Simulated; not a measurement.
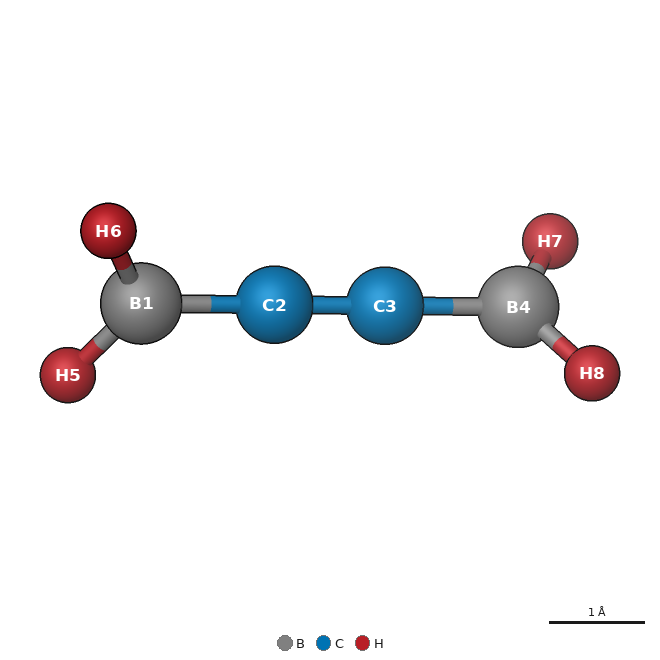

The geometry was computed by an optimisation with PBE0-D4/def2-TZVP. No frequency run is at hand to confirm it as a minimum.

List the bonds and their lengths.

```
 bond  length (Å)
B1–C2       1.480
B1–H5       1.193
B1–H6       1.193
C2–C3       1.230
C3–B4       1.480
B4–H7       1.193
B4–H8       1.193
```

Timing: the PBE0-D4/def2-TZVP run behind this (8 atoms in its input) needed 11 s of wall time on 2 threads of Arm Neoverse V2. The host was shared, and the program was a development build.
